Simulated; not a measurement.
# Sb2S: one candidate of a structure search, part 2 of 3

Where does this trial cell of Sb2S go when cell and atoms are let free?

DFT PBE, scalar-relativistic, plane waves, PAW. Earlier steps stand in the parts before.

### 3 Rough relaxation on the coarse mesh

Input file input.yaml:

```yaml
crystal:
  lattice:
    - [4.58553726, 0.0, 0.0]
    - [0.0, 4.58553726, 0.0]
    - [0.0, 0.0, 6.99682452]
  atoms:
    - { symbol: Sb, position: [0.0, 0.0, 0.0] }
    - { symbol: Sb, position: [0.5, 0.5, 0.0] }
    - { symbol: Sb, position: [0.5, 0.0, 0.27000001] }
    - { symbol: Sb, position: [0.0, 0.5, 0.72999999] }
    - { symbol: S, position: [0.5, 0.0, 0.69999999] }
    - { symbol: S, position: [0.0, 0.5, 0.30000001] }
basis:
  ecutwfc: 420
kpoints:
  mp_grid: { grid: [4, 4, 4] }
hamiltonian:
  xc: pbe
scf:
  occupations: { method: gaussian, width: 0.1 }
  lower_state_search: "off"
output:
  forces: true
  stress: true
  eigenvalues: true
relax:
  adjacent_minimum: "off"
  f_tol: 0.04
  max_steps: 70
  cell: { stress_tol: 0.4 }
```

On the command line:

```console
$ dft run input.yaml --threads 1 --pin off --max-ram 2560MiB --backend cpu --events-out ev --progress --plain --runs-dir out
```

The log of the run:

```text
Warning: RAYON_NUM_THREADS=1 ignored (pool sized by the plan → 1); use --threads N
Engine: dft, x86_64-unknown-linux-gnu
Pseudopotentials: kind: paw
Pseudopotential: Sb, paw, valence charge 15, recommended cutoff 420 eV (normal), Sb.paw
Pseudopotential: S, paw, valence charge 6, recommended cutoff 420 eV (normal), S.paw
Functional definition: PBE
  parameter kappa = 0.804
  parameter beta = 0.06672455060314922
  exchange = pbe_x(kappa = kappa, mu = beta*pi^2/3)
  correlation = pbe_c(beta = beta)
Crystal: 6 atoms, lattice volume = 147.123 Å³
Basis set: ecut = 420 eV, 2855 PW (Γ), exchange–correlation on 64×64×96 points (8 copies of the dense FFT grid, shifted against one another)
Bands: 44, of which v1, the nominal top of the filled ones, is band 36 counted from 1 (35 counted from 0)
Symmetry: 16 space group operations
Space group: P4/nmm (ITA 129), of the structure as read, at distance tolerance 5.3e-5 Å
k-points: 18 of 64
Non-local potential: Sb, projectors of the file, l = 0: 2, l = 1: 2, l = 2: 2, l = 3: 2
Non-local potential: S, projectors of the file, l = 0: 2, l = 1: 2, l = 2: 2
PAW form: soft (Blöchl's): semilocal exchange-correlation on the pseudo side does not see the compensation charge
PAW one-centre angular grid: Sb, 590 points (default); XC on 64 Gauss nodes
PAW one-centre angular grid: S, 110 points (default); XC on 64 Gauss nodes
Initial density: superposition of atomic densities (neutral atoms: chi_scale 0, normalization atom), corrected by the library's trained network
Initial wavefunctions: pseudopotential atomic-orbital guess
Functional: x = pbe(κ = 0.804, μ = 0.2195149727645171), c = pbe(β = 0.06672455060314922)
SCF iter   1: F=—  HF=-27739.816681 eV  |F-HF|=—  |Δ(HF+E_count)|=         —  Δρ=3.11e-3  dr2=2.99e-2  ethr=1.77e-3  ⟨swp⟩=8.7  Hψ=3386  notcnv=0
preconditioner: auto → LDOS  [metal: Δε(μ)=0.043 eV  Ē_g=8.068 eV  σ=0.100 eV  W_gap=0.24  n_scr=36 (ndim 8)  ℏωp=17.3 eV  f_vac=0.025  D(μ)=5.90/eV (n_scr^D=44)  β→1.0]
SCF iter   2: F=—  HF=-27739.811464 eV  |F-HF|=—  |Δ(HF+E_count)|=   5.22e-3  Δρ=1.46e-3  dr2=5.37e-3  ethr=4.15e-5  ⟨swp⟩=3.0  Hψ=1606  notcnv=0  defer=1
SCF iter   3: F=—  HF=-27739.810759 eV  |F-HF|=—  |Δ(HF+E_count)|=   7.06e-4  Δρ=9.16e-4  dr2=1.43e-3  ethr=7.46e-6  ⟨swp⟩=2.0  Hψ=1391  notcnv=0  defer=1
SCF iter   4: F=—  HF=-27739.810272 eV  |F-HF|=—  |Δ(HF+E_count)|=   4.87e-4  Δρ=2.32e-4  dr2=2.39e-4  ethr=1.99e-6  ⟨swp⟩=2.0  Hψ=1393  notcnv=0  defer=1
SCF iter   5: F=—  HF=-27739.810237 eV  |F-HF|=—  |Δ(HF+E_count)|=   3.55e-5  Δρ=9.03e-5  dr2=2.58e-5  ethr=3.31e-7  ⟨swp⟩=2.0  Hψ=1205  notcnv=0  defer=1
SCF iter   6: F=—  HF=-27739.810343 eV  |F-HF|=—  |Δ(HF+E_count)|=   1.06e-4  Δρ=2.61e-5  dr2=2.97e-6  ethr=3.58e-8  ⟨swp⟩=2.3  Hψ=1338  notcnv=0  defer=1
SCF iter   7: F=—  HF=-27739.810343 eV  |F-HF|=—  |Δ(HF+E_count)|=   2.04e-7  Δρ=7.80e-6  dr2=1.67e-7  ethr=4.13e-9  ⟨swp⟩=2.0  Hψ=862  notcnv=0  defer=1
SCF iter   8: F=-27739.810343 eV  HF=-27739.810343 eV  |F-HF|=1.63e-9  |Δ(HF+E_count)|=   1.15e-9  Δρ=1.82e-6  dr2=5.29e-9  ethr=1.39e-10  ⟨swp⟩=9.9  Hψ=3183  notcnv=0
SCF 1 converged in 8 iterations: F = -27739.810343 eV  dr2 = 5.29e-9
relax step   1: F+E_penalty+E_count = -27739.81034286 eV  Δ(F+E_penalty+E_count) = +0.000e0 eV  max|allowed force component| = 8.946e-1 eV/Å  Δτ_max = 0.0000 Å  P = +5.165 GPa  Ω = 147.123 Å³  (8 SCF iters, dr2 threshold 1.00e-7 eV, accepted)
Crystal: 6 atoms, lattice volume = 164.146 Å³
Basis set: ecut = 420 eV, 3209 PW (Γ), exchange–correlation on 64×64×96 points (8 copies of the dense FFT grid, shifted against one another)
Initial density: handed on by an earlier stage of this run
Initial wavefunctions: those handed on with the density
iter 1 solved again at ethr=2.54e-4 eV; its pass at ethr=3.10e-3 eV (dr2=1.83e-1 eV) is discarded
SCF iter   1: F=—  HF=-27740.023259 eV  |F-HF|=—  |Δ(HF+E_count)|=         —  Δρ=5.61e-3  dr2=1.76e-1  ethr=2.54e-4  ⟨swp⟩=1.1  Hψ=4210  notcnv=0
preconditioner: auto → LDOS  [metal: Δε(μ)=0.026 eV  Ē_g=7.362 eV  σ=0.100 eV  W_gap=0.14  n_scr=36 (ndim 8)  ℏωp=16.4 eV  f_vac=0.024  D(μ)=5.20/eV (n_scr^D=36)  β→1.0]
SCF iter   2: F=—  HF=-27740.010655 eV  |F-HF|=—  |Δ(HF+E_count)|=   1.26e-2  Δρ=2.59e-3  dr2=1.69e-2  ethr=2.45e-4  ⟨swp⟩=2.0  Hψ=1100  notcnv=0
SCF iter   3: F=—  HF=-27740.010619 eV  |F-HF|=—  |Δ(HF+E_count)|=   3.61e-5  Δρ=1.67e-3  dr2=1.34e-2  ethr=2.35e-5  ⟨swp⟩=2.0  Hψ=1503  notcnv=0
SCF iter   4: F=—  HF=-27740.008109 eV  |F-HF|=—  |Δ(HF+E_count)|=   2.51e-3  Δρ=3.00e-4  dr2=2.52e-4  ethr=1.87e-5  ⟨swp⟩=2.0  Hψ=1431  notcnv=0
SCF iter   5: F=—  HF=-27740.008147 eV  |F-HF|=—  |Δ(HF+E_count)|=   3.73e-5  Δρ=9.16e-5  dr2=2.26e-5  ethr=3.50e-7  ⟨swp⟩=2.0  Hψ=1410  notcnv=0
SCF iter   6: F=—  HF=-27740.008142 eV  |F-HF|=—  |Δ(HF+E_count)|=   4.27e-6  Δρ=2.45e-5  dr2=7.97e-7  ethr=3.14e-8  ⟨swp⟩=2.0  Hψ=1436  notcnv=0
SCF iter   7: F=-27740.008143 eV  HF=-27740.008143 eV  |F-HF|=2.70e-8  |Δ(HF+E_count)|=   4.26e-7  Δρ=4.50e-6  dr2=2.04e-8  ethr=8.33e-10  ⟨swp⟩=6.2  Hψ=3061  notcnv=0
SCF 2 converged in 7 iterations: F = -27740.008143 eV  dr2 = 2.04e-8
relax step   2: F+E_penalty+E_count = -27740.00814293 eV  Δ(F+E_penalty+E_count) = -1.978e-1 eV  max|allowed force component| = 5.275e-1 eV/Å  Δτ_max = 0.1949 Å  P = -2.892 GPa  Ω = 164.146 Å³  energy of the carried Pulay correction = -3.157e-3 eV  (7 SCF iters, dr2 threshold 6.00e-7 eV, accepted)
Crystal: 6 atoms, lattice volume = 158.452 Å³
Basis set: ecut = 420 eV, 3105 PW (Γ), exchange–correlation on 64×64×96 points (8 copies of the dense FFT grid, shifted against one another)
iter 1 solved again at ethr=1.16e-4 eV; its pass at ethr=3.10e-3 eV (dr2=8.37e-2 eV) is discarded
SCF iter   1: F=—  HF=-27740.211698 eV  |F-HF|=—  |Δ(HF+E_count)|=         —  Δρ=3.89e-3  dr2=8.41e-2  ethr=1.16e-4  ⟨swp⟩=1.0  Hψ=3785  notcnv=0
preconditioner: auto → LDOS  [metal: Δε(μ)=0.058 eV  Ē_g=7.542 eV  σ=0.100 eV  W_gap=0.32  n_scr=36 (ndim 8)  ℏωp=16.7 eV  f_vac=0.014  D(μ)=6.68/eV (n_scr^D=50)  β→1.0]
SCF iter   2: F=—  HF=-27740.204487 eV  |F-HF|=—  |Δ(HF+E_count)|=   7.21e-3  Δρ=2.01e-3  dr2=1.01e-2  ethr=1.16e-4  ⟨swp⟩=2.0  Hψ=994  notcnv=0
SCF iter   3: F=—  HF=-27740.203112 eV  |F-HF|=—  |Δ(HF+E_count)|=   1.38e-3  Δρ=1.30e-3  dr2=8.17e-3  ethr=1.40e-5  ⟨swp⟩=2.0  Hψ=1465  notcnv=0
SCF iter   4: F=—  HF=-27740.201919 eV  |F-HF|=—  |Δ(HF+E_count)|=   1.19e-3  Δρ=2.86e-4  dr2=3.51e-4  ethr=1.14e-5  ⟨swp⟩=2.0  Hψ=1421  notcnv=0
SCF iter   5: F=—  HF=-27740.202002 eV  |F-HF|=—  |Δ(HF+E_count)|=   8.28e-5  Δρ=8.33e-5  dr2=2.06e-5  ethr=4.88e-7  ⟨swp⟩=2.3  Hψ=1411  notcnv=0
SCF iter   6: F=—  HF=-27740.202000 eV  |F-HF|=—  |Δ(HF+E_count)|=   1.84e-6  Δρ=2.98e-5  dr2=2.00e-6  ethr=2.85e-8  ⟨swp⟩=2.1  Hψ=1409  notcnv=0
SCF iter   7: F=-27740.201999 eV  HF=-27740.201999 eV  |F-HF|=2.46e-8  |Δ(HF+E_count)|=   3.52e-7  Δρ=8.37e-6  dr2=9.93e-8  ethr=8.33e-10  ⟨swp⟩=6.9  Hψ=3204  notcnv=0
SCF 3 converged in 7 iterations: F = -27740.201999 eV  dr2 = 9.93e-8
relax step   3: F+E_penalty+E_count = -27740.20199934 eV  Δ(F+E_penalty+E_count) = -1.939e-1 eV  max|allowed force component| = 3.520e-1 eV/Å  Δτ_max = 0.1230 Å  P = -1.230 GPa  Ω = 158.452 Å³  energy of the carried Pulay correction = -2.140e-3 eV  (7 SCF iters, dr2 threshold 6.00e-7 eV, accepted)
[... from here on, the SCF cycles and remarks between the steps are left out ...]
relax step   4: F+E_penalty+E_count = -27740.47028946 eV  Δ(F+E_penalty+E_count) = -2.683e-1 eV  max|allowed force component| = 1.674e-1 eV/Å  Δτ_max = 0.1954 Å  P = +1.430 GPa  Ω = 150.691 Å³  energy of the carried Pulay correction = -6.914e-4 eV  (7 SCF iters, dr2 threshold 6.00e-7 eV, accepted)
relax step   5: F+E_penalty+E_count = -27740.71531403 eV  Δ(F+E_penalty+E_count) = -2.450e-1 eV  max|allowed force component| = 8.229e-1 eV/Å  Δτ_max = 0.1986 Å  P = +2.390 GPa  Ω = 151.753 Å³  energy of the carried Pulay correction = -8.940e-4 eV  (7 SCF iters, dr2 threshold 6.00e-7 eV, accepted)
relax step   6: F+E_penalty+E_count = -27741.04352415 eV  Δ(F+E_penalty+E_count) = -3.282e-1 eV  max|allowed force component| = 4.866e-1 eV/Å  Δτ_max = 0.0585 Å  P = -0.787 GPa  Ω = 154.767 Å³  energy of the carried Pulay correction = -1.461e-3 eV  (7 SCF iters, dr2 threshold 6.00e-7 eV, accepted)
relax step   7: F+E_penalty+E_count = -27741.34922674 eV  Δ(F+E_penalty+E_count) = -3.057e-1 eV  max|allowed force component| = 1.499e-1 eV/Å  Δτ_max = 0.0618 Å  P = +0.025 GPa  Ω = 151.198 Å³  energy of the carried Pulay correction = -7.883e-4 eV  (8 SCF iters, dr2 threshold 6.00e-7 eV, accepted)
relax step   8: F+E_penalty+E_count = -27741.41735724 eV  Δ(F+E_penalty+E_count) = -6.813e-2 eV  max|allowed force component| = 1.717e-1 eV/Å  Δτ_max = 0.0195 Å  P = +0.839 GPa  Ω = 148.101 Å³  energy of the carried Pulay correction = -1.911e-4 eV  (7 SCF iters, dr2 threshold 6.00e-7 eV, accepted)
relax step   9: F+E_penalty+E_count = -27741.43054052 eV  Δ(F+E_penalty+E_count) = -1.318e-2 eV  max|allowed force component| = 2.887e-2 eV/Å  Δτ_max = 0.0125 Å  P = -0.034 GPa  Ω = 149.716 Å³  energy of the carried Pulay correction = -5.041e-4 eV  (6 SCF iters, dr2 threshold 6.00e-7 eV, accepted)
relax step  10: F+E_penalty+E_count = -27741.49544447 eV  Δ(F+E_penalty+E_count) = -6.490e-2 eV  max|allowed force component| = 2.522e-2 eV/Å  Δτ_max = 0.0000 Å  P = +0.685 GPa  Ω = 149.716 Å³  stress off target by 2.12e0 GPa  SCF on the basis re-selected at this cell (its energy is not comparable with the rows above)  (6 SCF iters)
relax step  11: F+E_penalty+E_count = -27741.51787346 eV  Δ(F+E_penalty+E_count) = -2.243e-2 eV  max|allowed force component| = 2.945e-2 eV/Å  Δτ_max = 0.0153 Å  P = +0.113 GPa  Ω = 151.383 Å³  energy of the carried Pulay correction = -3.207e-4 eV  (5 SCF iters, dr2 threshold 6.00e-7 eV, accepted)
iter 1 solved again at ethr=3.71e-7 eV; its pass at ethr=3.10e-3 eV (dr2=2.67e-4 eV) is discarded
SCF iter   1: F=—  HF=-27741.517967 eV  |F-HF|=—  |Δ(HF+E_count)|=         —  Δρ=1.78e-5  dr2=2.76e-7  ethr=3.71e-7  ⟨swp⟩=3.0  Hψ=5138  notcnv=0
eigensolver tolerance schedule: the retry pair's looser diagonalisation over-reported the residual by 966.61 of it (diagonalisation noise at 0.13 of the residual, at the tolerance the schedule requests for it); recorded, not acted on — ethr = c·dr2/N_el stays at c = 1.0e-1
preconditioner: auto → Resta (q_TF=auto, 2.410 Å⁻¹)  ε∞=5.4  [insulator: Δε(μ)=0.115 eV  Ē_g=8.157 eV  σ=0.100 eV  W_gap=0.50  n_scr=38 (ndim 8)  ℏωp=17.1 eV  f_vac=0.000  D(μ)=2.73/eV (n_scr^D=16)  ε∞_Penn≈5.4]
SCF iter   2: F=—  HF=-27741.518174 eV  |F-HF|=—  |Δ(HF+E_count)|=   2.07e-4  Δρ=9.89e-6  dr2=1.07e-7  ethr=3.83e-10  ⟨swp⟩=2.6  Hψ=1551  notcnv=0
SCF iter   3: F=—  HF=-27741.518174 eV  |F-HF|=—  |Δ(HF+E_count)|=   8.55e-8  Δρ=2.06e-6  dr2=6.00e-9  ethr=1.49e-10  ⟨swp⟩=2.0  Hψ=1044  notcnv=0
iter 4 did not close the SCF: its close was put off for the readings that it lacked (scf_convergence_deferred on its scf_iter line)
SCF iter   4: F=-27741.518174 eV  HF=-27741.518174 eV  |F-HF|=4.62e-10  |Δ(HF+E_count)|=  1.35e-10  Δρ=8.10e-7  dr2=1.06e-9  ethr=8.33e-12  ⟨swp⟩=2.0  Hψ=1406  notcnv=0
iter 5 did not close the SCF: its close was put off for the readings that it lacked (scf_convergence_deferred on its scf_iter line)
SCF iter   5: F=-27741.518174 eV  HF=-27741.518174 eV  |F-HF|=2.18e-11  |Δ(HF+E_count)|=  6.00e-10  Δρ=1.94e-7  dr2=3.29e-11  ethr=1.47e-12  ⟨swp⟩=2.0  Hψ=1036  notcnv=0
SCF iter   6: F=-27741.518174 eV  HF=-27741.518174 eV  |F-HF|=3.64e-12  |Δ(HF+E_count)|=  3.27e-11  Δρ=3.61e-8  dr2=1.99e-12  ethr=1.00e-12  ⟨swp⟩=2.3  Hψ=1879  notcnv=0
SCF 12 converged in 6 iterations: F = -27741.518174 eV  dr2 = 1.99e-12
relax step  12: F+E_penalty+E_count = -27741.51817442 eV  Δ(F+E_penalty+E_count) = -3.010e-4 eV  max|allowed force component| = 2.943e-2 eV/Å  Δτ_max = 0.0000 Å  P = +0.110 GPa  Ω = 151.383 Å³  stress off target by 3.91e-1 GPa  SCF on the basis re-selected at this cell (its energy is not comparable with the rows above)  (6 SCF iters)
basis re-selected at this cell: Δ(F+E_penalty+E_count) = -3.010e-4 eV, ΔP = -0.003 GPa vs the last step (what re-selecting the basis moved, of the pressure what is left beyond the Pulay correction that the steps carried, after the strain that the cell walked since its last selection, with what the two solves' SCF thresholds leave and, on support functions, any second-order correction that the steps lacked; it is no measure of the basis error at this ecutwfc). This SCF's stress stands 3.91e-1 GPa from its target on what of the cell is left free (relax.cell.stress_tol is 4.00e-1 GPa) and its largest allowed force component is 2.94e-2 eV/Å (relax.f_tol is 4.00e-2 eV/Å): within both
SCF converged after 6 iterations
Free energy (F): -27741.518174 eV
Harris-Foulkes:  -27741.518174 eV  (|F-HF|=3.64e-12)
Internal energy: -27741.504500 eV  (E = F + TS)
E sigma→0 (E₀):  -27741.511337 eV
Entropy (-TS):   -0.013674 eV (-2.279 meV/atom)
Fermi energy:    9.976494 eV
--- Per-component energies (eV) ---
  E_band       = -652.171029
  E_kinetic    = 1035.739518
  E_local      = -6711.319322  (includes V_loc(G=0)·N_el)
  E_nonlocal   = 1504.020422
  E_hartree    = 3029.288121
  E_xc         = -746.636195
  E_vxc        = -557.941291  (∫ρ·V_xc dr)
  E_paw        = -19498.389367  (= ΣΔE_a)
  E_vpaw       = -1981.246591  (= ΣTr[D̂ρ^β])
  E_aug_tail   = -0.000003  (compensation charges beyond the density's cutoff)
  E_ewald      = -6354.207675
  E_smearing   = -0.013674  (= −TS)
  E_closure    = 0.000000  (closes the sum)
  Σ components = -27741.518174   (vs F -27741.518174, Δ=0.00e0)
--- Forces (eV/Å), atoms counted from 1 ---
  atom   1  Sb     0.00000000     0.00000000     0.00000000
  atom   2  Sb     0.00000000     0.00000000     0.00000000
  atom   3  Sb     0.00000000     0.00000000    -0.00530909
  atom   4  Sb     0.00000000     0.00000000     0.00530909
  atom   5  S      0.00000000     0.00000000    -0.02943439
  atom   6  S      0.00000000     0.00000000     0.02943439
  max |Σ_I F_I| component: 3.47e-18 eV/Å
--- Stress (GPa, compression-positive) ---
       -0.031167       0.000000       0.000000
        0.000000      -0.031167       0.000000
        0.000000       0.000000       0.391084
  P = ⅓ Tr σ = 0.1096 GPa (1.096 kbar)
--- Band table (eV; the first three rows and the last of 18) ---
  k-point 0: bands = ["-20.0739", "-20.0731", "-20.0610", "-20.0601", "-20.0398", "-20.0398", "-20.0375", "-20.0375", "-20.0373", "-20.0349", "-19.3326", "-19.2111", "-19.1110", "-19.0846", "-19.0846", "-19.0411", "-19.0088", "-19.0088", "-18.9617", "-18.9334", "-4.4967", "-2.8023", "-2.2105", "0.1978", "2.5715", "4.6450", "5.3373", "5.4768", "5.4768", "5.9896", "7.0386", "7.0386", "7.0721", "7.0721", "8.2268", "11.1511", "11.4025", "11.4025", "12.4779", "12.4889", "12.9209", "12.9890", "12.9890", "14.1711"]
  k-point 1: bands = ["-20.0739", "-20.0732", "-20.0610", "-20.0602", "-20.0400", "-20.0400", "-20.0374", "-20.0374", "-20.0373", "-20.0350", "-19.3326", "-19.2111", "-19.1110", "-19.0845", "-19.0845", "-19.0411", "-19.0088", "-19.0088", "-18.9617", "-18.9334", "-4.4699", "-2.9733", "-2.0795", "0.4235", "2.2641", "4.6454", "4.6767", "5.5363", "5.5363", "6.6077", "6.6077", "7.1274", "7.4686", "7.4686", "8.3436", "11.0664", "11.5511", "11.5511", "11.6238", "12.0229", "12.7004", "12.7004", "13.2587", "14.8181"]
  k-point 2: bands = ["-20.0738", "-20.0733", "-20.0610", "-20.0602", "-20.0401", "-20.0401", "-20.0372", "-20.0372", "-20.0372", "-20.0351", "-19.3326", "-19.2111", "-19.1110", "-19.0846", "-19.0846", "-19.0411", "-19.0088", "-19.0088", "-18.9617", "-18.9334", "-4.4406", "-3.1060", "-1.9912", "0.7677", "1.8269", "4.4182", "4.6458", "5.6137", "5.6137", "6.3855", "6.3855", "7.6387", "7.6387", "7.9058", "8.7453", "10.5274", "10.9946", "11.6909", "11.8319", "11.8319", "12.2909", "12.2909", "13.7763", "14.7871"]
  k-point 17: bands = ["-20.0651", "-20.0651", "-20.0649", "-20.0649", "-20.0415", "-20.0415", "-20.0383", "-20.0383", "-20.0327", "-20.0327", "-19.2112", "-19.2112", "-19.1157", "-19.1157", "-19.0952", "-19.0952", "-19.0018", "-19.0018", "-18.9612", "-18.9612", "-2.9375", "-2.9375", "0.7688", "0.7688", "0.9975", "0.9975", "3.7819", "3.7819", "4.5778", "4.5778", "5.7389", "5.7389", "6.3774", "6.3774", "8.6350", "8.6350", "11.9963", "11.9963", "12.1411", "12.1411", "14.2338", "14.2338", "15.5194", "15.5194"]
--- Relaxed structure (10 steps of the walk, 10 accepted, 2 SCFs on fresh bases) ---
  F+E_penalty+E_count = -27741.51817442 eV   max|allowed force component| = 2.943e-2 eV/Å   (the final SCF, on the basis selected at the relaxed cell)
  cell:  # Å, volume = 151.3825 Å³
    - [4.172382345611851, -6.6916038937391796e-34, 0.0]
    - [3.3458019468695898e-34, 4.172382345611851, 0.0]
    - [0.0, 0.0, 8.695760520542516]
  atoms:
    - { symbol: Sb, position: [1.218166779241809e-35, -5.468762196371753e-38, 8.2126849083435e-19] }
    - { symbol: Sb, position: [0.49999999999999994, 0.49999999999999994, 8.212684908343492e-19] }
    - { symbol: Sb, position: [0.49999999999999994, 4.210946891206258e-36, 0.3160522514269181] }
    - { symbol: Sb, position: [-1.2099636359472507e-35, 0.49999999999999994, 0.6839477485730819] }
    - { symbol: S, position: [0.49999999999999994, 4.210946891206258e-36, 0.6191384811961941] }
    - { symbol: S, position: [-9.146504773431766e-36, 0.49999999999999994, 0.3808615188038059] }
```

Wall time 4.9 min (1 thread of Intel Xeon at 2.50GHz (Skylake/Cascade Lake), shared host); peak memory 0.46 GiB.

The steps of the relaxation:

```csv
step,energy from step 1 (eV/cell),largest force component (eV/Å),pressure (GPa),volume (Å³)
1,0.0000,0.8946,5.17,147.12
2,-0.1978,0.5275,-2.89,164.15
3,-0.3917,0.3520,-1.23,158.45
4,-0.6599,0.1674,1.43,150.69
5,-0.9050,0.8229,2.39,151.75
6,-1.2332,0.4866,-0.79,154.77
7,-1.5389,0.1499,0.02,151.20
8,-1.6070,0.1717,0.84,148.10
9,-1.6202,0.0289,-0.03,149.72
10,-1.6851,0.0252,0.69,149.72
11,-1.7075,0.0295,0.11,151.38
12,-1.7078,0.0294,0.11,151.38
```

Step 1 is the start. Steps 10, 12 each repeat the geometry before them on a plane-wave basis chosen anew, so the energy can jump there without any move.

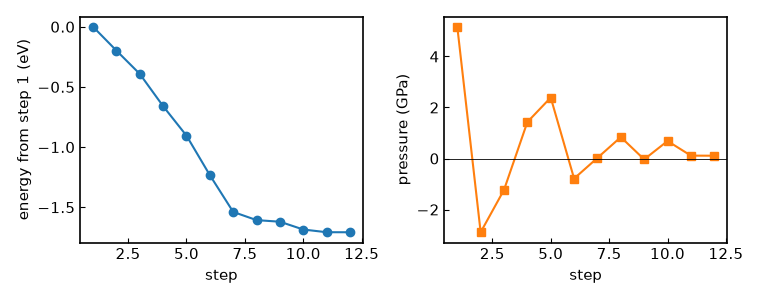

Energy and pressure along the relaxation.

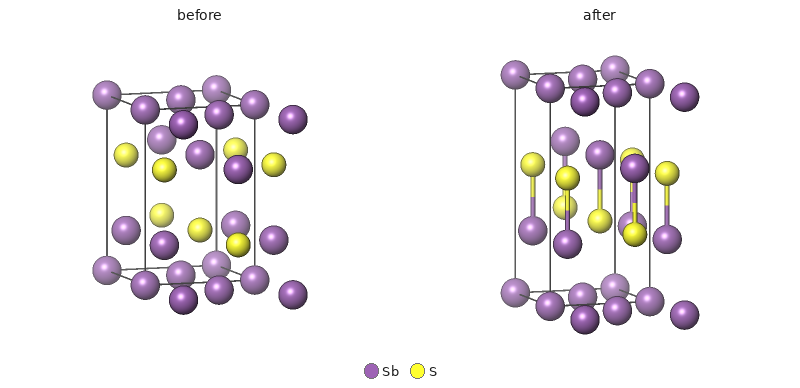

The structure before (left) and after (right) the relaxation, drawn at the same scale.

|  | before | after | change |
| --- | --- | --- | --- |
| a (Å) | 4.586 | 4.172 | -9.0 % |
| b (Å) | 4.586 | 4.172 | -9.0 % |
| c (Å) | 6.997 | 8.696 | +24.3 % |
| volume (Å³/atom) | 24.52 | 25.23 | +2.9 % |
| shortest distance (Å) | 2.971 | 2.636 | -11.3 % |
| space group (0.01 Å) | P4/nmm | P4/nmm | same |

Forces and stress were held to the start's 16 operations: a distortion of lower symmetry was not tested.

(Continued in part 3 of 3.)
